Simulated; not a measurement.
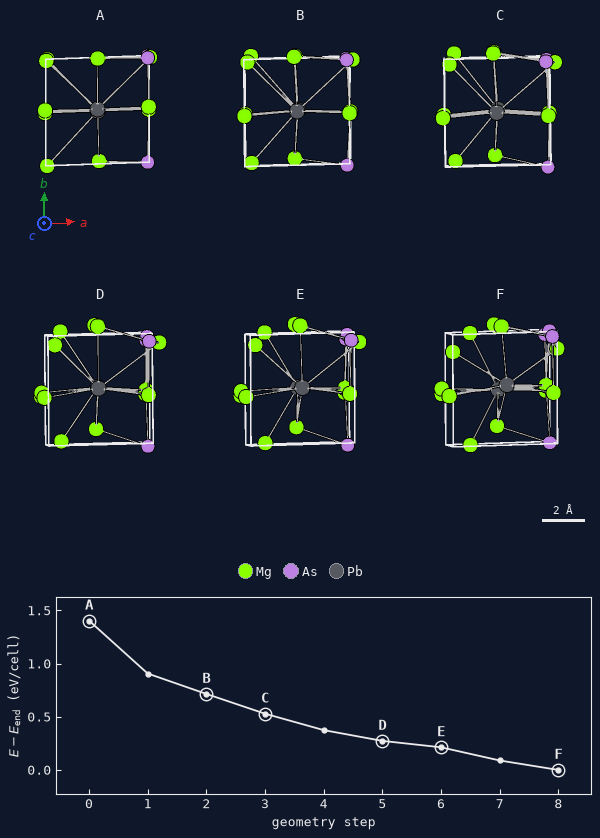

Frames of a relaxation of crystalline Mg3AsPb (a generated structure, set up in P1) (coarse preliminary run), marked on the history of the run. A ball-and-stick model of the cell of the calculation, seen along the c axis.

All numbers below come from an electronic-structure code, DFT PBE, scalar-relativistic, plane waves, PAW. (plane-wave cutoff 420 eV; k-point mesh 4 × 4 × 2; occupations gaussian; smearing width 0.2 eV; no spin polarisation; cell and atoms relaxed; force threshold 0.025 eV/Å; at most 60 steps)

What happens along the run?

The run was cut off at its time limit before the relaxation converged, so the last structure is only a point on the way. Over 8 geometry steps the energy falls by 1.404 eV per cell of the calculation. Largest force component: 2.2 eV/Å at the start, 0.18 eV/Å at the end. The pressure goes from 2.62 to −0.10 GPa. The largest move relative to the cell is that of a Mg atom, 1.03 Å along +a. Largest moves by element: Mg 1.03 Å, As 0.36 Å, Pb 0.32 Å. The drawn cell changes as follows: a 4.948 → 4.982 Å (+0.7 %), b 5.082 → 5.342 Å (+5.1 %), c 9.952 → 9.696 Å (−2.6 %), α 89.9° → 91.0°, β 89.0° → 84.9°, γ 88.0° → 88.4°; the volume changes by +2.7 %. Some distances before and after: Mg–Pb 3.556 → 4.631 Å, Mg–Pb 3.607 → 4.648 Å, Mg–Pb 3.657 → 4.623 Å, Mg–Pb 3.518 → 4.433 Å. Among the angles between lasting bonds that change: As–Mg–As 172.7° → 121.2°, Mg–As–Mg 95.2° → 142.0°, As–Mg–As 177.0° → 134.2°. The space group stays P1 (No. 1). From step 0 to 2: a Mg atom moves most (0.29 Å), volume +3.3 %, energy −0.690 eV per cell of the calculation. From step 2 to 3: a Mg atom moves most (0.20 Å), volume +0.9 %, energy −0.186 eV per cell of the calculation. From step 3 to 5: a Mg atom moves most (0.36 Å), volume −0.7 %, energy −0.256 eV per cell of the calculation. From step 5 to 6: Mg atoms move most (0.19 Å), volume −0.5 %, energy −60.4 meV per cell of the calculation. From step 6 to 8: a Mg atom moves most (0.40 Å), volume −0.2 %, energy −0.213 eV per cell of the calculation.

The PBE cell relaxation behind this (10 atoms in its input) was stopped at its time limit after 5.3 min of wall time on one thread of Arm Neoverse V2, with a peak memory of 0.59 GiB. The command was `dft run input.yaml --threads 1 --pin off --max-ram 2048MiB --backend cpu --events-out ev --progress --plain --runs-dir out`. The host was shared with other jobs. The program was a development build.
